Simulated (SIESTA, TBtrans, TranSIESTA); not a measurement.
# Ga chain with two Cl atoms in line (relaxed at zero bias, lead layers held): electron transport, part 2 of 5

Aim: the current through Ga chain with two Cl atoms in line (relaxed at zero bias, lead layers held) as the bias grows, with the potential solved under bias. The current runs along the third cell vector; the first and last atoms are layers of the leads.

SIESTA 5.4.2, TranSIESTA 5.4.2 and TBtrans 5.4.2; PBE, numerical atomic orbitals (DZP), PseudoDojo norm-conserving files converted to PSML; Green functions with half-infinite leads (the session's first sound run).

So far. Step 2 (Relaxing the channel): The path lists 10 of the run's 11 geometries; the energy of the last one is missing from the table. From the first geometry to the last the energy changes by -3.04 eV. Step 3 (The electrode): SIESTA lists orbital radii in bohr. The longest on the lead's atoms, 7.97 bohr, is 4.22 Å, so two such orbitals overlap up to 8.43 Å; the nearest atoms of layers two apart are 10.20 Å apart.

## 4. The junction at zero bias

This step: PBE, numerical atomic orbitals (DZP), PseudoDojo norm-conserving files converted to PSML; open system by non-equilibrium Green functions (TranSIESTA 5.4.2).

System of this step: Ga chain with two Cl atoms in line as built, then relaxed. The cell holds 12 atoms: 10 Ga and 2 Cl. Cell: a = 9.000 Å, b = 9.000 Å, c = 29.137 Å, α = 90.0°, β = 90.0°, γ = 90.0°. Regions: left electrode layer, 3 atoms (3 Ga); scattering region, 6 atoms (4 Ga and 2 Cl); right electrode layer, 3 atoms (3 Ga). Vacuum lies along a and b. The structure's axis is c.

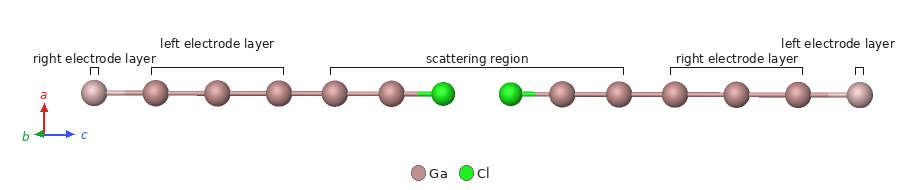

The cell of this step (gallium pink, chlorine green). Some periodic images of atoms are drawn too.

The scattering region is made self-consistent with the leads attached; the density comes from a contour in the complex plane, and the charge is free to flow in or out.

The input, DEV.fdf:

```
SystemLabel DEV
NumberOfAtoms 12
NumberOfSpecies 2
%block ChemicalSpeciesLabel
  1 31 Ga
  2 17 Cl
%endblock ChemicalSpeciesLabel
LatticeConstant 1.0 Ang
%block LatticeVectors
  9.000000 0.000000 0.000000
  0.000000 9.000000 0.000000
  0.000000 0.000000 29.137000
%endblock LatticeVectors
AtomicCoordinatesFormat Ang
%block AtomicCoordinatesAndAtomicSpecies
  4.500000 4.500000 1.275000 1
  4.500000 4.500000 3.825000 1
  4.500000 4.500000 6.375000 1
  4.500000 4.500000 8.686779 1
  4.500000 4.500000 11.036474 1
  4.500000 4.500000 13.172772 2
  4.500000 4.500000 15.964183 2
  4.500000 4.500000 18.100486 1
  4.500000 4.500000 20.450202 1
  4.500000 4.500000 22.762000 1
  4.500000 4.500000 25.312000 1
  4.500000 4.500000 27.862000 1
%endblock AtomicCoordinatesAndAtomicSpecies
XC.Functional GGA
XC.Authors PBE
PAO.BasisSize DZP
PAO.EnergyShift 0.01 Ry
PAO.SplitNorm 0.15
Mesh.Cutoff 250 Ry
ElectronicTemperature 300 K
Spin non-polarized
MaxSCFIterations 200
SCF.MustConverge true
SCF.DM.Tolerance 0.002
SCF.H.Tolerance 0.03 eV
TS.SCF.DM.Tolerance 0.0001
TS.SCF.H.Tolerance 2.205e-04 Ry
SCF.Mixer.Method Pulay
SCF.Mixer.Weight 0.1
SCF.Mixer.History 10
WriteMullikenPop 1
%block kgrid.MonkhorstPack
  1 0 0 0.0
  0 1 0 0.0
  0 0 6 0.0
%endblock kgrid.MonkhorstPack
%block TS.Elecs
  Left
  Right
%endblock TS.Elecs
%block TS.Elec.Left
  HS ELEC.TSHS
  DM-init bulk
  chemical-potential Left
  semi-inf-direction -A3
  electrode-position 1
  bulk true
  Eta 0.0001 eV
  Out-of-core true
  tbt.Out-of-core false
%endblock TS.Elec.Left
%block TS.Elec.Right
  HS ELEC.TSHS
  DM-init bulk
  chemical-potential Right
  semi-inf-direction +A3
  electrode-position end -1
  bulk true
  Eta 0.0001 eV
  Out-of-core true
  tbt.Out-of-core false
%endblock TS.Elec.Right
%block TS.ChemPots
  Left
  Right
%endblock TS.ChemPots
%block TS.ChemPot.Left
  mu V/2
  contour.eq
    begin
      C-Left
      T-Left
    end
%endblock TS.ChemPot.Left
%block TS.Contour.C-Left
  part circle
  from -40.0 eV + V/2 to -10 kT + V/2
  points 25
  method g-legendre
%endblock TS.Contour.C-Left
%block TS.Contour.T-Left
  part tail
  from prev to inf
  points 10
  method g-fermi
%endblock TS.Contour.T-Left
%block TS.ChemPot.Right
  mu -V/2
  contour.eq
    begin
      C-Right
      T-Right
    end
%endblock TS.ChemPot.Right
%block TS.Contour.C-Right
  part circle
  from -40.0 eV - V/2 to -10 kT - V/2
  points 25
  method g-legendre
%endblock TS.Contour.C-Right
%block TS.Contour.T-Right
  part tail
  from prev to inf
  points 10
  method g-fermi
%endblock TS.Contour.T-Right
TS.Elecs.Neglect.Principal true
TS.Contours.Eq.Pole 2.5 eV
%block TS.Contours.nEq
  neq
%endblock TS.Contours.nEq
%block TS.Contour.nEq.neq
  part line
  from -|V|/2 - 5 kT to |V|/2 + 5 kT
  delta 0.02 eV
  method mid-rule
%endblock TS.Contour.nEq.neq
SaveElectrostaticPotential true
DM.UseSaveDM true
SolutionMethod transiesta
TS.Voltage 0 eV
TS.SCF.dQ.Converge false
TS.Contours.nEq.Eta 0.005 eV
```

Launch:

```
OMP_NUM_THREADS=1 mpirun -n 2 siesta DEV.fdf > main.scf0.out
```

Output:

```text
[set-up: chosen lines alone; mixer, timer, moment and ruler lines and repeats of a warning are left out throughout]
                           *  WELCOME TO SIESTA  *
reinit: Reading from file DEV.fdf
reinit: System Label: DEV
Semicore shell(s) with 10 electrons included in the valence for Ga
# WARNING: This information might be incomplete!
siesta: System type = chain
initatomlists: Number of atoms, orbitals, and projectors:     12   206   216
redata: Spin configuration                          = none
redata: Mesh Cutoff                                 =   250.0000 Ry
redata: Max. number of SCF Iter                     =      200
Total number of electrons:   144.000000
siesta: k-grid: Number of k-points = 4
ts: Voltage                                         =    0.0000 Volts
ts: Electronic temperature                          =  300.000000 K
ts: Solution method                                 =    BTD
ts:           >> Electrodes <<
ts: >> Left
ts:   Semi-infinite direction for electrode         = negative wrt. E3
ts:   Chemical shift                                =    0.000000 eV
ts:   Electronic temperature                        =  300.000000 K
ts:   Bulk H, S in electrode region                 =    T
ts: >> Right
ts:   Semi-infinite direction for electrode         = positive wrt. E3
ts:   Chemical shift                                =    0.000000 eV
ts:   Electronic temperature                        =  300.000000 K
ts:   Bulk H, S in electrode region                 =    T
ts:            >> Residual contour <<
ts:    Number of poles                              =   16
ts:          >> Equilibrium contour <<
 Left principal cell is extending out with 64 elements:
    Atom 3 connects with atom 1
    Orbital 52 connects with orbital 16
    Hamiltonian value: |H(52,124)|@R=2 =  0.653E-10 eV
    Overlap          :  S(52,124)|@R=2 =   0.00
 Right principal cell is extending out with 64 elements:
    Atom 1 connects with atom 3
    Orbital 16 connects with orbital 52
    Hamiltonian value: |H(16,214)|@R=-2 =  0.653E-10 eV
    Overlap          :  S(16,214)|@R=-2 =   0.00
Attempting to read DM, EDM from TSDE file... Failed...
Attempting to read DM from file... Failed...
transiesta: Initialization run using siesta
InitMesh: MESH = 90 x 90 x 288 = 2332800
InitMesh: Mesh cutoff (required, used) =   250.000   270.021 Ry
[...]
iscf     Eharris(eV)        E_KS(eV)     FreeEng(eV)     dDmax    Ef(eV) dHmax(eV)
   scf:    1   -21669.463991   -21672.583818   -21672.585230  1.215273 -3.385267  6.134804
   scf:    2   -21626.168330   -21662.753239   -21662.777056  0.272702 -3.020057 20.830522
   scf:    3   -21680.904261   -21675.981322   -21676.002754  0.133029 -3.275886  7.480132
   scf:    4   -21677.248383   -21676.756420   -21676.778413  0.022218 -3.363169  4.175337
   scf:    5   -21673.559244   -21675.638760   -21675.659333  0.070123 -3.535784  6.183323
   scf:    6   -21677.547145   -21676.979789   -21676.999915  0.033208 -3.590857  2.715976
   scf:    7   -21611.438284   -21656.105348   -21656.108185  0.165992 -3.851829 21.946570
   scf:    8   -21682.865393   -21676.140694   -21676.152166  0.109065 -3.733863  4.434690
   scf:    9   -21677.427744   -21676.922025   -21676.938776  0.026266 -3.707877  2.119762
   scf:   10   -21676.293194   -21676.638771   -21676.655327  0.007581 -3.719360  3.391531
   scf:   11   -21677.197357   -21677.139627   -21677.161097  0.030006 -3.683536  0.525072
   scf:   12   -21677.152743   -21677.147470   -21677.167840  0.002814 -3.685068  0.488795
   scf:   13   -21677.160996   -21677.156865   -21677.176016  0.003479 -3.682531  0.222333
   scf:   14   -21677.155656   -21677.157784   -21677.177688  0.003100 -3.678348  0.093261
   scf:   15   -21677.155472   -21677.157024   -21677.176930  0.000911 -3.676352  0.163856
   scf:   16   -21677.159170   -21677.158948   -21677.178158  0.002345 -3.676267  0.033919
   scf:   17   -21677.158653   -21677.158851   -21677.178256  0.000571 -3.676310  0.004219
SCF Convergence by DM+H criterion
max |DM_out - DM_in|         :     0.0005712033
max |H_out - H_in|      (eV) :     0.0042192033
SCF cycle converged after 17 iterations
[...]
*  WELCOME TO TRANSIESTA  *
[...]
transiesta: Initializing bulk DM in electrodes.
[...]
transiesta: Charge distribution, target =    144.00000
Total charge                  [Q]  :    144.20114
Device                        [D]  :     64.98628
Left                          [E1] :    38.18176
Left                 / device [C1] :     1.01656
Right                         [E2] :    38.18176
Right                / device [C2] :     1.01654
Other                         [O]  :      0.81824
Excess charge                [dQ]  :  2.01142E-01
ts-q:         D        E1        C1        E2        C2         dQ
ts-q:    65.663    38.182     0.909    38.182     0.908  0.662E+00
[...]
iscf     Eharris(eV)        E_KS(eV)     FreeEng(eV)     dDmax    Ef(eV) dHmax(eV)
ts-scf:    1   -25693.581203   -25691.064005   -25691.064005  0.265884 -3.676310  2.709224
ts-q:    64.036    38.182     0.577    38.182     0.582 -0.162E+01
ts-scf:    2   -25656.453193   -25677.941392   -25677.941392  0.191049 -3.676310  5.891315
ts-q:    65.204    38.182     0.839    38.182     0.838  0.630E-01
ts-scf:    3   -25696.243227   -25688.114697   -25688.114697  0.151065 -3.676310  0.484901
ts-q:    65.140    38.182     0.851    38.182     0.858  0.312E-01
ts-scf:    4   -25687.738883   -25687.930259   -25687.930259  0.026499 -3.676310  0.299150
ts-q:    65.130    38.182     0.882    38.182     0.858  0.518E-01
ts-scf:    5   -25688.018908   -25687.988080   -25687.988080  0.027070 -3.676310  0.590921
ts-q:    65.111    38.182     0.910    38.182     0.910  0.112E+00
ts-scf:    6   -25688.372376   -25688.193583   -25688.193583  0.053268 -3.676310  0.218351
ts-q:    65.088    38.182     0.920    38.182     0.919  0.109E+00
ts-scf:    7   -25688.000786   -25688.098408   -25688.098408  0.015971 -3.676310  0.135952
ts-q:    65.076    38.182     0.904    38.182     0.904  0.657E-01
ts-scf:    8   -25686.979509   -25687.543524   -25687.543524  0.018636 -3.676310  0.221969
ts-q:    65.106    38.182     0.924    38.182     0.924  0.135E+00
ts-scf:    9   -25688.813278   -25688.185829   -25688.185829  0.018342 -3.676310  0.182287
ts-q:    65.099    38.182     0.924    38.182     0.924  0.130E+00
ts-scf:   10   -25688.191185   -25688.188685   -25688.188685  0.002194 -3.676310  0.193768
ts-q:    65.085    38.182     0.912    38.182     0.912  0.903E-01
ts-scf:   11   -25687.388657   -25687.790981   -25687.790981  0.011664 -3.676310  0.060914
ts-q:    65.085    38.182     0.913    38.182     0.913  0.919E-01
ts-scf:   12   -25687.823833   -25687.807428   -25687.807428  0.001154 -3.676310  0.052269
ts-q:    65.087    38.182     0.914    38.182     0.914  0.971E-01
ts-scf:   13   -25687.906450   -25687.857039   -25687.857039  0.001521 -3.676310  0.020182
ts-q:    65.089    38.182     0.915    38.182     0.915  0.100E+00
ts-scf:   14   -25687.916981   -25687.887058   -25687.887058  0.000932 -3.676310  0.001041
ts-q:    65.089    38.182     0.915    38.182     0.915  0.100E+00
ts-scf:   15   -25687.889642   -25687.888352   -25687.888352  0.000068 -3.676310  0.000201
SCF Convergence by DM+H criterion
max |DM_out - DM_in|         :     0.0000679686
max |H_out - H_in|      (eV) :     0.0002013999
     Q(TS) - Q(dev)          :     0.1003424315
SCF cycle converged after 15 iterations
[...]
siesta: E_KS(eV) =           -21679.5241
[...]
Max    1.038259    constrained
[...]
Max    1.038259    constrained
[...]
transiesta: Charge distribution, target =    144.00000
Total charge                  [Q]  :    144.10034
Device                        [D]  :     65.08885
Left                          [E1] :    38.18176
Left                 / device [C1] :     0.91487
Right                         [E2] :    38.18176
Right                / device [C2] :     0.91486
Other                         [O]  :      0.81824
Excess charge                [dQ]  :  1.00342E-01
[...]
siesta: Final energy (eV):
siesta:  Band Struct. =   -2212.494551
siesta:       Kinetic =   17434.662989
siesta:       Hartree =   16504.661207
siesta:         Edftu =       0.000000
siesta:       Eso     =       0.000000
siesta:    Ext. field =       0.000000
siesta:         Exch. =   -5624.645533
siesta:         Corr. =    -310.142117
siesta:     Bulk bias =       0.000000
siesta:   Exch.-corr. =   -5934.787650
siesta:  Ion-electron =  -48784.191972
siesta:       Ion-ion =    -899.868632
siesta:       Ekinion =       0.000000
siesta: D3 dispersion =       0.000000
siesta:         Total =  -21679.524058
ts:         E-dN  =       0.000000
ts:     Band Stru =   -1006.848308
ts:       Kinetic =    7160.627116
ts:      Ion-elec =  -42518.520393
ts:         Total =  -25687.888352
siesta:         Fermi =      -3.676310
siesta: Atomic forces (eV/Ang):
siesta:      1   -0.000000    0.000000   -0.017420
siesta:      2   -0.000000   -0.000000   -0.120899
siesta:      3    0.000000    0.000000    0.149754
siesta:      4    0.000000    0.000000   -1.038259
siesta:      5   -0.000000   -0.000000    0.096699
siesta:      6    0.000000    0.000000    0.105782
siesta:      7   -0.000000    0.000000   -0.105774
siesta:      8   -0.000000    0.000000   -0.096773
siesta:      9    0.000000    0.000000    1.038174
siesta:     10    0.000000   -0.000000   -0.149744
siesta:     11    0.000000    0.000000    0.120902
siesta:     12    0.000000    0.000000    0.017428
siesta: ----------------------------------------
siesta:    Tot   -0.000000    0.000000   -0.000130
[...]
WARNING: BASIS_ENTHALPY and BASIS_HARRIS_ENTHALPY files are deprecated. They will be removed in future releases.
[...]
Mulliken Atomic Populations:
Atom #   charge [q] valence [e]  Species
     1     0.000008   12.999992  Ga
     2     0.002290   12.997710  Ga
     3    -0.050613   13.050613  Ga
     4    -0.160237   13.160237  Ga
     5     0.109999   12.890001  Ga
     6     0.048385    6.951615  Cl
     7     0.048381    6.951619  Cl
     8     0.109997   12.890003  Ga
     9    -0.160239   13.160239  Ga
    10    -0.050610   13.050610  Ga
    11     0.002290   12.997710  Ga
    12     0.000008   12.999992  Ga
--------------------
 Total    -0.100342
[...]
dhscf: Vacuum level (max, mean) =    0.239318    0.054079 eV
[...]
Job completed
Job completed
```

The job ended after 44 s (2 MPI ranks of Arm Neoverse V2, shared host; peak memory 0.73 GiB).

Numbers from this step:

```
orbitals                         : 206
excess charge of the open region : 0.1 e
```

The open region is not held to a fixed charge; it ends 0.1 electron over neutrality, which is much: levels can be shifted.

## 5. T(E) at 0 V

This step: PBE, numerical atomic orbitals (DZP), PseudoDojo norm-conserving files converted to PSML; open system by non-equilibrium Green functions (TBtrans 5.4.2).

T(E) comes from the Green function of the saved Hamiltonian with both leads attached, energy by energy.

The input, TBT.fdf:

```
TS.Voltage 0 eV
%block TBT.k
  1 0 0 0.0
  0 1 0 0.0
  0 0 1 0.0
%endblock TBT.k
%block TBT.Contour.line
  from -2.0125 eV to 2.0125 eV
  delta 0.025 eV
  method mid-rule
%endblock TBT.Contour.line
TBT.T.Bulk true
TBT.DOS.Gf true
TBT.T.Eig 3
TBT.Elecs.Eta 0.0001 eV
TBT.DOS.A true
TBT.Current.Orb true
%include DEV.fdf
```

Launch:

```
OMP_NUM_THREADS=1 mpirun -n 2 tbtrans TBT.fdf > main.tbt0.out
```

Output:

```text
[set-up: chosen lines alone; mixer, timer, moment and ruler lines and repeats of a warning are left out throughout]
                           *  WELCOME TO TBtrans  *
reinit: Reading from file TBT.fdf
reinit: System Label: DEV
tbt: Number of transport k-points = 1
tbt: Electronic temperature (reference)             =  300.0000 K
tbt: No applied bias
tbt:           >> Electrodes <<
tbt: >> Left
tbt:   Chemical shift                               =    0.000000 eV
tbt:   Electronic temperature                       =  300.000000 K
tbt:   Electrode self-energy imaginary Eta          =  0.1000E-03 eV
tbt: >> Right
tbt:   Chemical shift                               =    0.000000 eV
tbt:   Electronic temperature                       =  300.000000 K
tbt:   Electrode self-energy imaginary Eta          =  0.1000E-03 eV
ts:              >> TBtrans contour <<
 Left principal cell is extending out with 64 elements:
    Atom 3 connects with atom 1
    Orbital 52 connects with orbital 16
    Hamiltonian value: |H(52,124)|@R=2 =  0.653E-10 eV
    Overlap          :  S(52,124)|@R=2 =   0.00
 Right principal cell is extending out with 64 elements:
    Atom 1 connects with atom 3
    Orbital 16 connects with orbital 52
    Hamiltonian value: |H(16,214)|@R=-2 =  0.653E-10 eV
    Overlap          :  S(16,214)|@R=-2 =   0.00
Region (6): [A]-device
  [ 4 -- 9 ]
  [ 1 -- 3 ]
  [ 4 -- 6 ]
  [ 10 -- 12 ]
  [ 7 -- 9 ]
Region (2): [TRI] device region
tbt: [memory] sum of electrode and sparse: 998.047 kB
tbt: Estimated file size of DEV.TBT.nc: 4.597 MB
[...]
Currents (ensure entire Fermi function window):
Left -> Right, V [V] / I [A]:  0.00000     V /  0.00000     A
Left -> Right, V [V] / P [W]:  0.00000     V /  0.00000     W
```

Wall time 2.2 s (2 MPI ranks); peak memory 0.18 GiB.

Numbers from this step:

| Item | Value |
| --- | --- |
| transmission at the Fermi level | 0.1487 |
| open channels of the lead | 2.999 |
| conductance | 0.1495 G₀ |
| thermopower | -1.131 μV/K |

One spin; set to 0 where a lead has no channel. The transmission by energy, zero at the Fermi level:

| energy (eV) | transmission |
| --- | --- |
| -2.0000 | 0.0597 |
| -1.7500 | 0.0575 |
| -1.5000 | 0.0378 |
| -1.2500 | 0.0603 |
| -1.0000 | 0.0672 |
| -0.7500 | 0.0755 |
| -0.5000 | 0.0872 |
| -0.2500 | 0.103 |
| 0.0000 | 0.149 |
| 0.2500 | 0.169 |
| 0.5000 | 0.201 |
| 0.7500 | 0.237 |
| 1.0000 | 0.274 |
| 1.2500 | 0.302 |
| 1.5000 | 0.316 |
| 1.5750 | 0.317 |
| 1.7500 | 0.311 |
| 2.0000 | 0.290 |

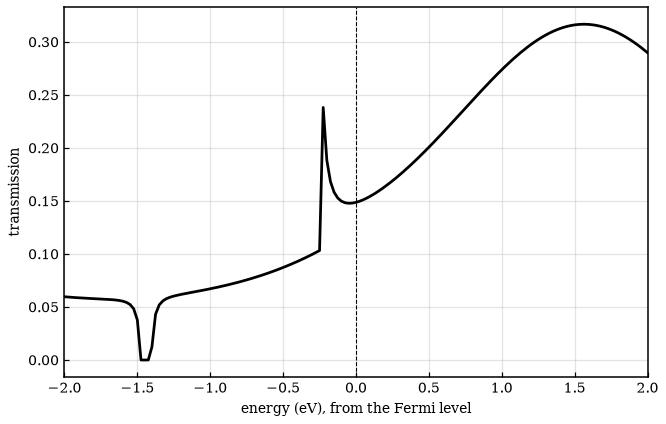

Transmission against energy.

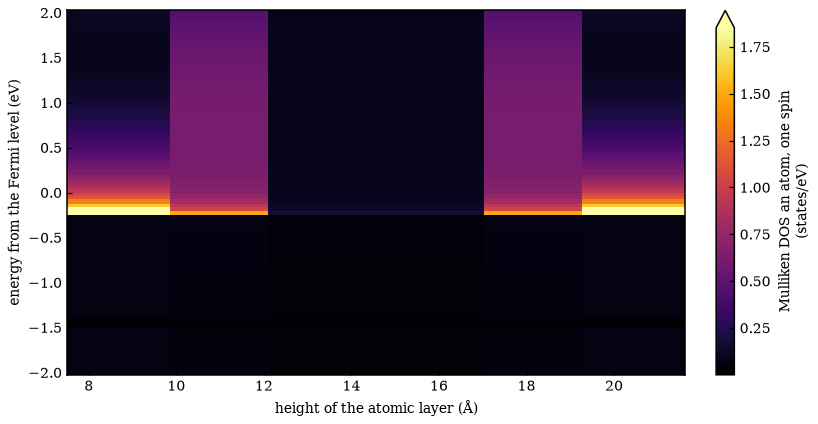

Mulliken DOS an atom, one spin over height of the atomic layer and energy from the Fermi level.

One spin. Open channels of the lead against energy, zero at the Fermi level:

| energy (eV) | open channels of the lead |
| --- | --- |
| -2.000 | 1.000 |
| -1.500 | 1.000 |
| -1.000 | 1.000 |
| -0.500 | 1.000 |
| 0.000 | 3.00 |
| 0.500 | 3.00 |
| 1.000 | 3.00 |
| 1.500 | 3.00 |
| 2.000 | 3.00 |

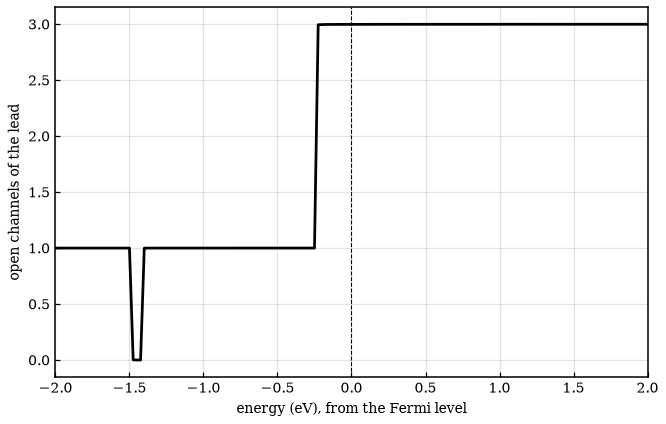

Open channels of the lead against energy.

The density of states, device has structure finer than the step of the table below, so its rows give means over 0.5 eV, whole bins alone (the curve runs from -2 to 2 eV). Peaks (eV: height): -0.23: 9.16.

One spin; device region. Density of states, device against energy, zero at the Fermi level; means over each step:

| energy (eV) | density of states, device (states/eV) |
| --- | --- |
| -1.5 | 0.209 |
| -1.0 | 0.276 |
| -0.5 | 0.303 |
| 0.0 | 4.07 |
| 0.5 | 2.25 |
| 1.0 | 1.76 |
| 1.5 | 1.49 |

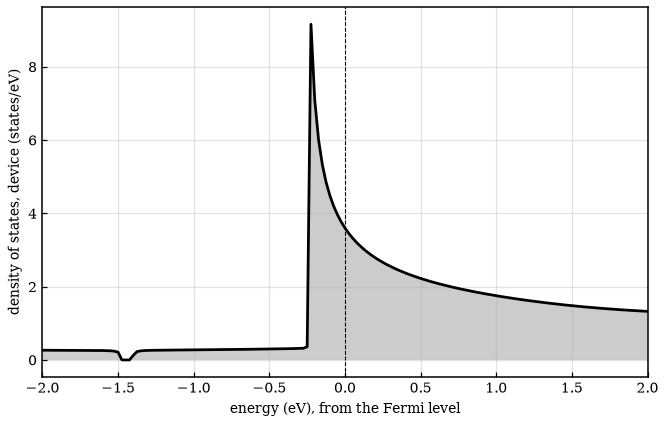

Density of states, device against energy.

The eigenchannel transmission by energy, zero at the Fermi level:

| energy (eV) | channel 1 | channel 2 | channel 3 |
| --- | --- | --- | --- |
| -2.000 | 0.0597 | 1.0e-12 | 0 |
| -1.800 | 0.0579 | 1.0e-12 | 0 |
| -1.600 | 0.0555 | 1.0e-12 | 0 |
| -1.400 | 0.0123 | 1.1e-12 | 0 |
| -1.200 | 0.0619 | 1.1e-12 | 0 |
| -1.000 | 0.0672 | 1.1e-12 | 0 |
| -0.800 | 0.0736 | 1.1e-12 | 7.9e-14 |
| -0.600 | 0.0821 | 1.1e-12 | 1.0e-12 |
| -0.400 | 0.0931 | 4.8e-11 | 4.8e-11 |
| -0.200 | 0.107 | 0.0406 | 0.0406 |
| 0.000 | 0.124 | 0.0122 | 0.0122 |
| 0.200 | 0.145 | 0.00910 | 0.00910 |
| 0.400 | 0.170 | 0.00843 | 0.00843 |
| 0.600 | 0.198 | 0.00853 | 0.00853 |
| 0.800 | 0.227 | 0.00895 | 0.00895 |
| 1.000 | 0.255 | 0.00941 | 0.00941 |
| 1.200 | 0.278 | 0.00973 | 0.00973 |
| 1.400 | 0.293 | 0.00976 | 0.00976 |
| 1.600 | 0.298 | 0.00945 | 0.00945 |
| 1.800 | 0.291 | 0.00886 | 0.00886 |
| 2.000 | 0.274 | 0.00811 | 0.00811 |

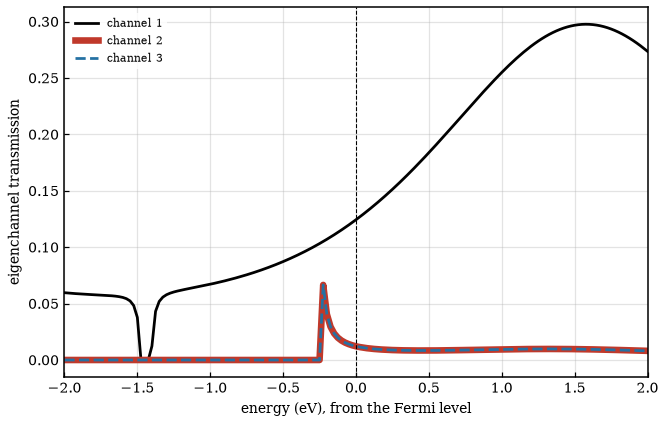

Eigenchannel transmission, plotted against energy.

The conductance is 0.149 G0. The largest eigenchannels at the Fermi level pass 0.12, 0.012 and 0.012. The thermopower is negative, since T(E) rises through the Fermi level. By hand: With G0 = 2e²/h = 77.48 µS, G = 0.149 × 77.48 µS = 11.6 µS, a resistance of 86.3 kΩ. The shot noise follows from the channels: F = ΣT(1 − T)/ΣT = 0.133 / 0.149 = 0.89.

[end of part 2 of 5]

[Logs are printed without paths, hosts, clocks, repeated set-up lines and the standing remarks that a program may print on its own settings, such as how far it seeks lower states.]

[Hosts, paths, dates, database ids (printed as entryN), source tags and the programs' standing remarks are cut or masked in the printed files.]

[The hand estimate by Mott's formula is printed only where it lies within 25 % of the full integral.]
